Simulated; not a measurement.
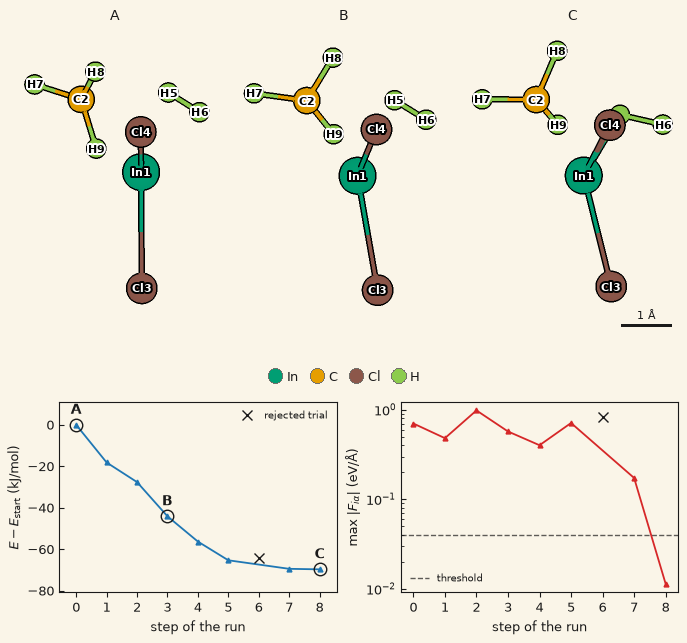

Frames of a constrained relaxation of CH₅Cl₂In, marked on the history of the run. The picture is a ball-and-stick view, seen from a free direction.

The reaction that was planned forms In1–H6, C2–H5 and breaks In1–C2, H5–H6 (atoms numbered from 1 in input order).

Level of theory: RKS PBE0-D4/def2-SVP. (held fixed: the distance between atoms 1 (In) and 6 (H), the distance between atoms 2 (C) and 5 (H), the distance between atoms 1 (In) and 2 (C), the distance between atoms 5 (H) and 6 (H), counting from 1; force threshold 0.04 eV/Å; at most 150 steps)

Question: Describe the path.

Answer: The largest moves after the best rigid fit, 0.78 Å, are those of H5 and H9. By element the largest moves are H 0.78 Å, In 0.33 Å, Cl 0.28 Å, C 0.06 Å. Some distances before and after: In1–H9 2.526 → 3.216 Å, In1–H8 2.530 → 3.214 Å, In1–H5 2.797 → 2.214 Å, C2–H8 1.075 → 1.097 Å. Bond angles that change, for instance: H8–C2–H9 127.1° → 115.3°, Cl3–In1–Cl4 112.6° → 119.5°. After 7 accepted moves (8 points after the start) the energy has fallen by 69.7 kJ/mol. The largest force component left free by the constraints goes from 0.7 to 0.011 eV/Å. The line search rejected the trial step at point 6 of the run, counted from 0. The run took 12 s on 8 threads of Arm Neoverse V1, with other jobs on the host. From step 0 to 3: H atoms move most (0.52 Å), energy −44.1 kJ/mol. From step 3 to 8: H5 moves most (0.51 Å), energy −25.6 kJ/mol.
